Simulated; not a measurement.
**Geometry relaxation, with input and output: GeH2C (part 1 of 3)**

System: GeH2C (slab, 8 atoms in the cell).
Method: DFT PBE+D3(BJ), scalar-relativistic, plane waves, PAW, no spin polarisation.

The input holds or restrains some coordinates. Forces given for the steps count only the free coordinates.

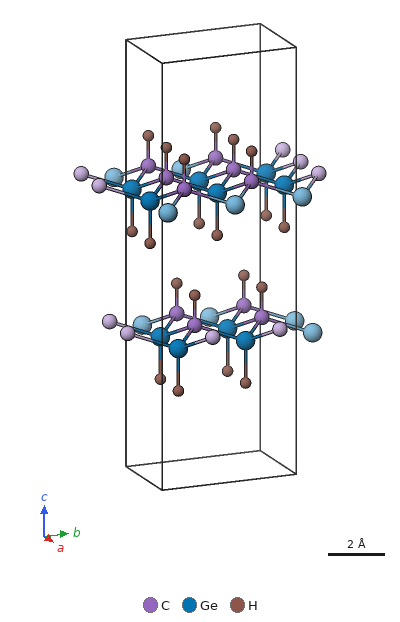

Fig. 1: The structure as given in the input (ball-and-stick view of the 2 × 2 repeat of the cell, with the vacuum cut short, seen slightly off an axis; neighbours outside the cell are drawn fainter). An atom can appear more than once, as a periodic image. Near neighbours in the periodic cell (some may lie outside the picture): C has 3 Ge at 1.97 to 1.98 Å and 1 H at 1.10 Å; Ge has 3 C at 1.97 to 1.98 Å and 1 H at 1.55 Å; H has 1 C at 1.10 Å; H has 1 Ge at 1.55 Å.

**The input**
```yaml
crystal:
  lattice:
    - [3.252514289, 0.0, 0.0]
    - [-1.6262571445, 2.8167600005, 0.0]
    - [0.0, 0.0, 24.0243773184]
  atoms:
    - { symbol: C, position: [0.3333333333, 0.6666666667, 0.2771473576] }
    - { symbol: Ge, position: [0.6666666667, 0.3333333333, 0.2516855246] }
    - { symbol: H, position: [0.3333333333, 0.6666666667, 0.3229853616] }
    - { symbol: H, position: [0.6666666667, 0.3333333333, 0.1873097454] }
    - { symbol: C, position: [0.0, 1.3333333333, 0.5000617389] }
    - { symbol: Ge, position: [0.3333333333, 1.0, 0.4745077972] }
    - { symbol: H, position: [0.0, 1.3333333333, 0.5459110785] }
    - { symbol: H, position: [0.3333333333, 1.0, 0.4101819301] }
basis:
  ecutwfc: 420
kpoints:
  mp_grid: { grid: [9, 9, 1] }
hamiltonian:
  xc: pbe
  dispersion: d3bj
scf:
  occupations: { method: gaussian, width: 0.05 }
output:
  forces: true
  eigenvalues: true
relax:
  adjacent_minimum: "off"
  f_tol: 0.003
  max_steps: 20
  constraints: [{ site: 3 }, { sites: [0, 1, 2, 4, 5, 6, 7], fix: xy }]
efield:
  axis: 3
  dipole_correction: true
  ramp_width: 0.04
```

Run as:
```bash
dft run input.yaml --threads 1 --pin off --max-ram 3072MiB --backend cpu --events-out ev --progress --plain --runs-dir out
```

**What the program printed**
```
Engine: dft, x86_64-unknown-linux-gnu
Pseudopotentials: kind: paw
Pseudopotential: C, paw, valence charge 4, recommended cutoff 420 eV (normal), C.paw
Pseudopotential: Ge, paw, valence charge 14, recommended cutoff 420 eV (normal), Ge.paw
Pseudopotential: H, paw, valence charge 1, recommended cutoff 420 eV (normal), H.paw
Functional definition: PBE
  parameter kappa = 0.804
  parameter beta = 0.06672455060314922
  exchange = pbe_x(kappa = kappa, mu = beta*pi^2/3)
  correlation = pbe_c(beta = beta)
Crystal: 8 atoms, lattice volume = 220.101 Å³
Basis set: ecut = 420 eV, 4413 PW (Γ), exchange–correlation on 48×48×324 points (8 copies of the dense FFT grid, shifted against one another)
Bands: 28, of which v1, the nominal top of the filled ones, is band 20 counted from 1 (19 counted from 0)
Symmetry: 1 space group operations
Space group: P1 (ITA 1), of the structure as read, at distance tolerance 6.0e-5 Å
k-points: 41 of 81 (time reversal used)
Non-local potential: C, projectors of the file, l = 0: 2, l = 1: 2, l = 2: 1
Non-local potential: Ge, projectors of the file, l = 0: 2, l = 1: 2, l = 2: 3, l = 3: 1
Non-local potential: H, projectors of the file, l = 0: 2, l = 1: 1
PAW form: soft (Blöchl's): semilocal exchange-correlation on the pseudo side does not see the compensation charge
PAW one-centre angular grid: C, 110 points (default); XC on 64 Gauss nodes
PAW one-centre angular grid: Ge, 590 points (default); XC on 64 Gauss nodes
PAW one-centre angular grid: H, 110 points (default); XC on 64 Gauss nodes
Initial density: superposition of atomic densities (neutral atoms: chi_scale 0, normalization atom), corrected by the library's trained network
Initial wavefunctions: pseudopotential atomic-orbital guess
Functional: x = pbe(κ = 0.804, μ = 0.2195149727645171), c = pbe(β = 0.06672455060314922)
SCF iter   1: F=—  HF=-9155.012022 eV  |F-HF|=—  |Δ(HF+E_count)|=         —  Δρ=2.16e-3  dr2=3.39e-2  ethr=1.77e-3  p=0.104 e·Å  D=8.59e-2 V/Å  ΔV_dip=-2.06 eV  dr2_dipole=4.48e-5  V_vac-E_F(+/−)=2.61/4.67 eV  ⟨swp⟩=6.8  Hψ=5871  notcnv=0  defer=7
efield: sawtooth ramp at fractional position 0.8466 (placed from the atoms, in the widest stretch of the axis that holds none; the zero of the levels goes with the place), width 0.0400; the density the first Hamiltonian is built on has a dipole p = 0.104 e·Å; the dipole correction subtracts the counter field D = 8.59e-2 V/Å, which shifts the + side's vacuum level by -2.06 eV against the − side's; the planar-averaged density in the ramp window peaks in size at 4.6e-5 e/Å³
preconditioner: auto → none  [insulator: Δε(μ)=2.659 eV  Ē_g=20.532 eV  σ=0.050 eV  W_gap=1.00  n_scr=14 (ndim 8)  ℏωp=15.8 eV  f_vac=0.580  D(μ)=0.00/eV (n_scr^D=0)  ε∞_Penn≈1.6]
SCF iter   2: F=—  HF=-9155.002824 eV  |F-HF|=—  |Δ(HF+E_count)|=   9.20e-3  Δρ=1.46e-3  dr2=6.62e-3  ethr=8.48e-5  p=0.110 e·Å  D=9.02e-2 V/Å  ΔV_dip=-2.17 eV  dr2_dipole=2.32e-3  V_vac-E_F(+/−)=2.22/4.39 eV  ⟨swp⟩=3.2  Hψ=2284  notcnv=0  defer=83
SCF iter   3: F=—  HF=-9155.002663 eV  |F-HF|=—  |Δ(HF+E_count)|=   1.62e-4  Δρ=8.95e-4  dr2=5.17e-3  ethr=1.65e-5  p=0.145 e·Å  D=1.19e-1 V/Å  ΔV_dip=-2.86 eV  dr2_dipole=1.11e-3  V_vac-E_F(+/−)=1.92/4.78 eV  ⟨swp⟩=3.3  Hψ=1991  notcnv=0  defer=83
SCF iter   4: F=—  HF=-9155.001742 eV  |F-HF|=—  |Δ(HF+E_count)|=   9.20e-4  Δρ=3.12e-4  dr2=2.88e-4  ethr=1.29e-5  p=0.133 e·Å  D=1.09e-1 V/Å  ΔV_dip=-2.62 eV  dr2_dipole=9.07e-5  V_vac-E_F(+/−)=1.95/4.58 eV  ⟨swp⟩=2.1  Hψ=1693  notcnv=0  defer=79
SCF iter   5: F=—  HF=-9155.001799 eV  |F-HF|=—  |Δ(HF+E_count)|=   5.66e-5  Δρ=1.23e-4  dr2=2.42e-5  ethr=7.20e-7  p=0.137 e·Å  D=1.13e-1 V/Å  ΔV_dip=-2.71 eV  dr2_dipole=5.12e-9  V_vac-E_F(+/−)=1.89/4.61 eV  ⟨swp⟩=2.0  Hψ=1303  notcnv=0  defer=79
SCF iter   6: F=—  HF=-9155.001844 eV  |F-HF|=—  |Δ(HF+E_count)|=   4.55e-5  Δρ=3.35e-5  dr2=2.34e-6  ethr=6.05e-8  p=0.137 e·Å  D=1.13e-1 V/Å  ΔV_dip=-2.72 eV  dr2_dipole=1.86e-8  V_vac-E_F(+/−)=1.88/4.60 eV  ⟨swp⟩=2.3  Hψ=1641  notcnv=0  defer=79
SCF iter   7: F=—  HF=-9155.001845 eV  |F-HF|=—  |Δ(HF+E_count)|=   4.92e-7  Δρ=1.22e-5  dr2=4.06e-7  ethr=5.85e-9  p=0.138 e·Å  D=1.13e-1 V/Å  ΔV_dip=-2.72 eV  dr2_dipole=2.11e-9  V_vac-E_F(+/−)=1.88/4.60 eV  ⟨swp⟩=2.0  Hψ=1637  notcnv=0  defer=80
SCF iter   8: F=—  HF=-9155.001845 eV  |F-HF|=—  |Δ(HF+E_count)|=   2.64e-7  Δρ=6.37e-6  dr2=3.01e-7  ethr=5.62e-10  p=0.138 e·Å  D=1.13e-1 V/Å  ΔV_dip=-2.72 eV  dr2_dipole=1.77e-10  V_vac-E_F(+/−)=1.88/4.60 eV  ⟨swp⟩=13.1  Hψ=5657  notcnv=0
iter 9 did not close the SCF: its close was put off until two iterations running show no level that it waits for move by more than its bar (scf_convergence_deferred on its scf_iter line)
SCF iter   9: F=-9155.001845 eV  HF=-9155.001845 eV  |F-HF|=1.19e-9  |Δ(HF+E_count)|=   1.25e-8  Δρ=1.95e-6  dr2=7.06e-9  ethr=5.62e-10  p=0.138 e·Å  D=1.13e-1 V/Å  ΔV_dip=-2.72 eV  dr2_dipole=3.87e-11  V_vac-E_F(+/−)=1.88/4.60 eV  ⟨swp⟩=8.2  Hψ=4592  notcnv=0
SCF iter  10: F=-9155.001845 eV  HF=-9155.001845 eV  |F-HF|=7.48e-10  |Δ(HF+E_count)|=   5.10e-9  Δρ=5.12e-7  dr2=4.86e-10  ethr=1.76e-11  p=0.138 e·Å  D=1.13e-1 V/Å  ΔV_dip=-2.72 eV  dr2_dipole=2.71e-12  V_vac-E_F(+/−)=1.88/4.60 eV  ⟨swp⟩=1.7  Hψ=3308  notcnv=0
SCF 1 converged in 10 iterations: F = -9155.001845 eV  dr2 = 4.86e-10
  greatest PAW one-centre occupation: 0.998 electrons in one spin orbital (limit 2), on the Ge atom at site 5 (counted from 0), in its partial waves of l = 2
relax step   1: F+E_penalty+E_count = -9155.00184516 eV  Δ(F+E_penalty+E_count) = +0.000e0 eV  max|allowed force component| = 2.596e-2 eV/Å  Δτ_max = 0.0000 Å  (10 SCF iters, dr2 threshold 2.25e-7 eV, accepted)
Initial density: handed on by an earlier stage of this run
Initial wavefunctions: those handed on with the density
iter 1 solved again at ethr=2.57e-4 eV; its pass at ethr=3.10e-3 eV (dr2=1.03e-1 eV) is discarded
SCF iter   1: F=—  HF=-9155.026277 eV  |F-HF|=—  |Δ(HF+E_count)|=         —  Δρ=8.43e-3  dr2=1.10e-1  ethr=2.57e-4  p=0.138 e·Å  D=1.13e-1 V/Å  ΔV_dip=-2.72 eV  dr2_dipole=2.60e-3  V_vac-E_F(+/−)=1.78/4.49 eV  ⟨swp⟩=1.2  Hψ=4605  notcnv=0  defer=95
efield: sawtooth ramp at fractional position 0.8466 (handed on by an earlier solve), width 0.0400; the density the first Hamiltonian is built on has a dipole p = 0.138 e·Å; the dipole correction subtracts the counter field D = 1.13e-1 V/Å, which shifts the + side's vacuum level by -2.72 eV against the − side's; the planar-averaged density in the ramp window peaks in size at 4.3e-6 e/Å³
preconditioner: auto → none  [insulator: Δε(μ)=2.218 eV  Ē_g=11.492 eV  σ=0.050 eV  W_gap=1.00  n_scr=14 (ndim 8)  ℏωp=11.2 eV  f_vac=0.588  D(μ)=0.00/eV (n_scr^D=0)  ε∞_Penn≈1.9]
SCF iter   2: F=—  HF=-9155.015012 eV  |F-HF|=—  |Δ(HF+E_count)|=   1.13e-2  Δρ=2.84e-3  dr2=4.27e-2  ethr=2.57e-4  p=0.177 e·Å  D=1.46e-1 V/Å  ΔV_dip=-3.50 eV  dr2_dipole=6.87e-3  V_vac-E_F(+/−)=1.35/4.85 eV  ⟨swp⟩=3.9  Hψ=1993  notcnv=0  defer=96
SCF iter   3: F=—  HF=-9155.007051 eV  |F-HF|=—  |Δ(HF+E_count)|=   7.96e-3  Δρ=2.78e-3  dr2=1.49e-2  ethr=1.07e-4  p=0.132 e·Å  D=1.08e-1 V/Å  ΔV_dip=-2.61 eV  dr2_dipole=9.34e-4  V_vac-E_F(+/−)=1.90/4.51 eV  ⟨swp⟩=3.0  Hψ=2093  notcnv=0  defer=104
SCF iter   4: F=—  HF=-9155.005242 eV  |F-HF|=—  |Δ(HF+E_count)|=   1.81e-3  Δρ=1.32e-3  dr2=2.71e-3  ethr=3.73e-5  p=0.137 e·Å  D=1.13e-1 V/Å  ΔV_dip=-2.71 eV  dr2_dipole=2.03e-5  V_vac-E_F(+/−)=1.87/4.58 eV  ⟨swp⟩=2.0  Hψ=1498  notcnv=0  defer=103
SCF iter   5: F=—  HF=-9155.004820 eV  |F-HF|=—  |Δ(HF+E_count)|=   4.22e-4  Δρ=3.52e-4  dr2=1.49e-4  ethr=6.78e-6  p=0.136 e·Å  D=1.12e-1 V/Å  ΔV_dip=-2.68 eV  dr2_dipole=6.51e-6  V_vac-E_F(+/−)=1.88/4.57 eV  ⟨swp⟩=2.0  Hψ=1329  notcnv=0  defer=103
SCF iter   6: F=—  HF=-9155.004831 eV  |F-HF|=—  |Δ(HF+E_count)|=   1.04e-5  Δρ=8.35e-5  dr2=4.20e-5  ethr=3.74e-7  p=0.137 e·Å  D=1.13e-1 V/Å  ΔV_dip=-2.71 eV  dr2_dipole=6.75e-6  V_vac-E_F(+/−)=1.88/4.59 eV  ⟨swp⟩=2.0  Hψ=1428  notcnv=0  defer=103
SCF iter   7: F=—  HF=-9155.004838 eV  |F-HF|=—  |Δ(HF+E_count)|=   7.82e-6  Δρ=2.29e-5  dr2=5.37e-7  ethr=1.05e-7  p=0.136 e·Å  D=1.12e-1 V/Å  ΔV_dip=-2.69 eV  dr2_dipole=1.76e-8  V_vac-E_F(+/−)=1.89/4.58 eV  ⟨swp⟩=2.0  Hψ=1335  notcnv=0  defer=104
SCF iter   8: F=—  HF=-9155.004839 eV  |F-HF|=—  |Δ(HF+E_count)|=   2.87e-7  Δρ=7.55e-6  dr2=5.94e-8  ethr=1.34e-9  p=0.136 e·Å  D=1.12e-1 V/Å  ΔV_dip=-2.69 eV  dr2_dipole=1.14e-10  V_vac-E_F(+/−)=1.89/4.58 eV  ⟨swp⟩=2.2  Hψ=1603  notcnv=0  defer=104
iter 9 did not close the SCF: its close was put off until two iterations running show no level that it waits for move by more than its bar (scf_convergence_deferred on its scf_iter line)
SCF iter   9: F=-9155.004839 eV  HF=-9155.004839 eV  |F-HF|=2.71e-9  |Δ(HF+E_count)|=   3.84e-8  Δρ=1.81e-6  dr2=6.33e-9  ethr=1.05e-10  p=0.136 e·Å  D=1.12e-1 V/Å  ΔV_dip=-2.69 eV  dr2_dipole=2.90e-11  V_vac-E_F(+/−)=1.89/4.58 eV  ⟨swp⟩=12.2  Hψ=5281  notcnv=0
iter 10 did not close the SCF: its close was put off until two iterations running show no level that it waits for move by more than its bar (scf_convergence_deferred on its scf_iter line)
SCF iter  10: F=-9155.004839 eV  HF=-9155.004839 eV  |F-HF|=2.58e-10  |Δ(HF+E_count)|=  1.42e-10  Δρ=6.59e-7  dr2=7.80e-10  ethr=1.58e-11  p=0.136 e·Å  D=1.12e-1 V/Å  ΔV_dip=-2.69 eV  dr2_dipole=1.01e-11  V_vac-E_F(+/−)=1.89/4.58 eV  ⟨swp⟩=3.4  Hψ=4094  notcnv=0
SCF iter  11: F=-9155.004839 eV  HF=-9155.004839 eV  |F-HF|=5.82e-11  |Δ(HF+E_count)|=  7.46e-11  Δρ=1.94e-7  dr2=4.77e-11  ethr=1.95e-12  p=0.136 e·Å  D=1.12e-1 V/Å  ΔV_dip=-2.69 eV  dr2_dipole=5.69e-13  V_vac-E_F(+/−)=1.89/4.58 eV  ⟨swp⟩=2.0  Hψ=3161  notcnv=0
SCF 2 converged in 11 iterations: F = -9155.004839 eV  dr2 = 4.77e-11
relax step   2: F+E_penalty+E_count = -9155.00483880 eV  Δ(F+E_penalty+E_count) = -2.994e-3 eV  max|allowed force component| = 1.405e-2 eV/Å  Δτ_max = 0.0929 Å  (11 SCF iters, dr2 threshold 4.21e-8 eV, accepted)
iter 1 solved again at ethr=1.16e-3 eV; its pass at ethr=3.10e-3 eV (dr2=4.65e-1 eV) is discarded
SCF iter   1: F=—  HF=-9155.102032 eV  |F-HF|=—  |Δ(HF+E_count)|=         —  Δρ=1.75e-2  dr2=4.94e-1  ethr=1.16e-3  p=0.136 e·Å  D=1.12e-1 V/Å  ΔV_dip=-2.69 eV  dr2_dipole=1.37e-2  V_vac-E_F(+/−)=1.66/4.35 eV  ⟨swp⟩=1.0  Hψ=5232  notcnv=0  defer=64
efield: sawtooth ramp at fractional position 0.8466 (handed on by an earlier solve), width 0.0400; the density the first Hamiltonian is built on has a dipole p = 0.136 e·Å; the dipole correction subtracts the counter field D = 1.12e-1 V/Å, which shifts the + side's vacuum level by -2.69 eV against the − side's; the planar-averaged density in the ramp window peaks in size at 1.9e-5 e/Å³
preconditioner: auto → none  [insulator: Δε(μ)=2.511 eV  Ē_g=11.570 eV  σ=0.050 eV  W_gap=1.00  n_scr=14 (ndim 8)  ℏωp=11.2 eV  f_vac=0.593  D(μ)=0.00/eV (n_scr^D=0)  ε∞_Penn≈1.9]
SCF iter   2: F=—  HF=-9155.049073 eV  |F-HF|=—  |Δ(HF+E_count)|=   5.30e-2  Δρ=6.07e-3  dr2=1.79e-1  ethr=1.16e-3  p=0.228 e·Å  D=1.87e-1 V/Å  ΔV_dip=-4.49 eV  dr2_dipole=3.50e-2  V_vac-E_F(+/−)=0.68/5.17 eV  ⟨swp⟩=4.1  Hψ=3285  notcnv=0  defer=98
SCF iter   3: F=—  HF=-9155.015991 eV  |F-HF|=—  |Δ(HF+E_count)|=   3.31e-2  Δρ=5.66e-3  dr2=6.21e-2  ethr=4.48e-4  p=0.125 e·Å  D=1.03e-1 V/Å  ΔV_dip=-2.47 eV  dr2_dipole=4.75e-3  V_vac-E_F(+/−)=1.91/4.38 eV  ⟨swp⟩=3.7  Hψ=2536  notcnv=0  defer=103
SCF iter   4: F=—  HF=-9155.008673 eV  |F-HF|=—  |Δ(HF+E_count)|=   7.32e-3  Δρ=2.78e-3  dr2=1.21e-2  ethr=1.55e-4  p=0.139 e·Å  D=1.14e-1 V/Å  ΔV_dip=-2.74 eV  dr2_dipole=2.73e-5  V_vac-E_F(+/−)=1.85/4.59 eV  ⟨swp⟩=2.6  Hψ=1927  notcnv=0  defer=101
SCF iter   5: F=—  HF=-9155.006839 eV  |F-HF|=—  |Δ(HF+E_count)|=   1.83e-3  Δρ=7.82e-4  dr2=7.69e-4  ethr=3.02e-5  p=0.135 e·Å  D=1.11e-1 V/Å  ΔV_dip=-2.66 eV  dr2_dipole=2.81e-5  V_vac-E_F(+/−)=1.89/4.55 eV  ⟨swp⟩=2.0  Hψ=1551  notcnv=0  defer=101
SCF iter   6: F=—  HF=-9155.006892 eV  |F-HF|=—  |Δ(HF+E_count)|=   5.32e-5  Δρ=2.02e-4  dr2=2.68e-4  ethr=1.92e-6  p=0.138 e·Å  D=1.13e-1 V/Å  ΔV_dip=-2.72 eV  dr2_dipole=3.77e-5  V_vac-E_F(+/−)=1.89/4.61 eV  ⟨swp⟩=2.0  Hψ=1441  notcnv=0  defer=101
SCF iter   7: F=—  HF=-9155.006842 eV  |F-HF|=—  |Δ(HF+E_count)|=   5.04e-5  Δρ=4.43e-5  dr2=2.66e-6  ethr=6.69e-7  p=0.135 e·Å  D=1.11e-1 V/Å  ΔV_dip=-2.67 eV  dr2_dipole=2.07e-7  V_vac-E_F(+/−)=1.90/4.57 eV  ⟨swp⟩=2.0  Hψ=1234  notcnv=0  defer=101
SCF iter   8: F=—  HF=-9155.006861 eV  |F-HF|=—  |Δ(HF+E_count)|=   1.84e-5  Δρ=1.65e-5  dr2=3.39e-7  ethr=6.64e-9  p=0.135 e·Å  D=1.11e-1 V/Å  ΔV_dip=-2.67 eV  dr2_dipole=6.64e-10  V_vac-E_F(+/−)=1.90/4.57 eV  ⟨swp⟩=2.0  Hψ=1968  notcnv=0  defer=100
SCF iter   9: F=—  HF=-9155.006861 eV  |F-HF|=—  |Δ(HF+E_count)|=   5.65e-8  Δρ=5.20e-6  dr2=6.81e-8  ethr=8.47e-10  p=0.135 e·Å  D=1.11e-1 V/Å  ΔV_dip=-2.67 eV  dr2_dipole=3.72e-10  V_vac-E_F(+/−)=1.90/4.57 eV  ⟨swp⟩=2.0  Hψ=1865  notcnv=0  defer=100
SCF iter  10: F=-9155.006861 eV  HF=-9155.006861 eV  |F-HF|=4.37e-10  |Δ(HF+E_count)|=   9.80e-9  Δρ=1.30e-6  dr2=2.96e-9  ethr=3.08e-11  p=0.135 e·Å  D=1.11e-1 V/Å  ΔV_dip=-2.67 eV  dr2_dipole=1.36e-11  V_vac-E_F(+/−)=1.90/4.57 eV  ⟨swp⟩=12.3  Hψ=5551  notcnv=0
SCF 3 converged in 10 iterations: F = -9155.006861 eV  dr2 = 2.96e-9
relax step   3: F+E_penalty+E_count = -9155.00686057 eV  Δ(F+E_penalty+E_count) = -2.022e-3 eV  max|allowed force component| = 2.060e-2 eV/Å  Δτ_max = 0.1954 Å  (10 SCF iters, accepted)
SCF iter   1: F=—  HF=-9155.013462 eV  |F-HF|=—  |Δ(HF+E_count)|=         —  Δρ=4.61e-3  dr2=3.23e-2  ethr=8.45e-4  p=0.135 e·Å  D=1.11e-1 V/Å  ΔV_dip=-2.67 eV  dr2_dipole=7.96e-4  V_vac-E_F(+/−)=1.94/4.61 eV  ⟨swp⟩=3.3  Hψ=3038  notcnv=0  defer=105
efield: sawtooth ramp at fractional position 0.8466 (handed on by an earlier solve), width 0.0400; the density the first Hamiltonian is built on has a dipole p = 0.135 e·Å; the dipole correction subtracts the counter field D = 1.11e-1 V/Å, which shifts the + side's vacuum level by -2.67 eV against the − side's; the planar-averaged density in the ramp window peaks in size at 1.9e-5 e/Å³
preconditioner: auto → none  [insulator: Δε(μ)=2.009 eV  Ē_g=11.479 eV  σ=0.050 eV  W_gap=1.00  n_scr=14 (ndim 8)  ℏωp=11.2 eV  f_vac=0.589  D(μ)=0.00/eV (n_scr^D=0)  ε∞_Penn≈2.0]
SCF iter   2: F=—  HF=-9155.010264 eV  |F-HF|=—  |Δ(HF+E_count)|=   3.20e-3  Δρ=1.58e-3  dr2=1.36e-2  ethr=8.07e-5  p=0.113 e·Å  D=9.30e-2 V/Å  ΔV_dip=-2.23 eV  dr2_dipole=2.17e-3  V_vac-E_F(+/−)=2.19/4.43 eV  ⟨swp⟩=2.9  Hψ=2136  notcnv=0  defer=92
SCF iter   3: F=—  HF=-9155.007868 eV  |F-HF|=—  |Δ(HF+E_count)|=   2.40e-3  Δρ=1.58e-3  dr2=4.88e-3  ethr=3.40e-5  p=0.138 e·Å  D=1.14e-1 V/Å  ΔV_dip=-2.73 eV  dr2_dipole=3.17e-4  V_vac-E_F(+/−)=1.88/4.62 eV  ⟨swp⟩=3.0  Hψ=1651  notcnv=0  defer=92
SCF iter   4: F=—  HF=-9155.007252 eV  |F-HF|=—  |Δ(HF+E_count)|=   6.16e-4  Δρ=7.61e-4  dr2=9.67e-4  ethr=1.22e-5  p=0.135 e·Å  D=1.11e-1 V/Å  ΔV_dip=-2.67 eV  dr2_dipole=9.10e-6  V_vac-E_F(+/−)=1.90/4.58 eV  ⟨swp⟩=2.0  Hψ=1579  notcnv=0  defer=89
SCF iter   5: F=—  HF=-9155.007086 eV  |F-HF|=—  |Δ(HF+E_count)|=   1.66e-4  Δρ=1.78e-4  dr2=4.36e-5  ethr=2.42e-6  p=0.136 e·Å  D=1.12e-1 V/Å  ΔV_dip=-2.69 eV  dr2_dipole=2.89e-6  V_vac-E_F(+/−)=1.90/4.58 eV  ⟨swp⟩=2.0  Hψ=1333  notcnv=0  defer=89
SCF iter   6: F=—  HF=-9155.007105 eV  |F-HF|=—  |Δ(HF+E_count)|=   1.91e-5  Δρ=4.66e-5  dr2=9.28e-6  ethr=1.09e-7  p=0.135 e·Å  D=1.11e-1 V/Å  ΔV_dip=-2.67 eV  dr2_dipole=1.26e-6  V_vac-E_F(+/−)=1.90/4.57 eV  ⟨swp⟩=2.0  Hψ=1388  notcnv=0  defer=89
SCF iter   7: F=—  HF=-9155.007104 eV  |F-HF|=—  |Δ(HF+E_count)|=   1.09e-6  Δρ=1.40e-5  dr2=2.33e-7  ethr=2.32e-8  p=0.136 e·Å  D=1.12e-1 V/Å  ΔV_dip=-2.68 eV  dr2_dipole=1.11e-11  V_vac-E_F(+/−)=1.90/4.58 eV  ⟨swp⟩=2.0  Hψ=1236  notcnv=0  defer=89
SCF iter   8: F=-9155.007104 eV  HF=-9155.007104 eV  |F-HF|=2.62e-8  |Δ(HF+E_count)|=   1.10e-7  Δρ=6.19e-6  dr2=3.25e-8  ethr=3.11e-10  p=0.136 e·Å  D=1.12e-1 V/Å  ΔV_dip=-2.68 eV  dr2_dipole=3.16e-11  V_vac-E_F(+/−)=1.90/4.58 eV  ⟨swp⟩=12.0  Hψ=5507  notcnv=0
SCF 4 converged in 8 iterations: F = -9155.007104 eV  dr2 = 3.25e-8
relax step   4: F+E_penalty+E_count = -9155.00710395 eV  Δ(F+E_penalty+E_count) = -2.434e-4 eV  max|allowed force component| = 6.742e-3 eV/Å  Δτ_max = 0.0516 Å  (8 SCF iters, dr2 threshold 1.24e-7 eV, accepted)
```

Timing: a run of the PBE+D3(BJ) relaxation behind this (8 atoms in its input) needed 2.7 min of wall time on one thread of Arm Neoverse V1, with a peak memory of 0.52 GiB. The host was shared, so the time is rough. The program was a development build.
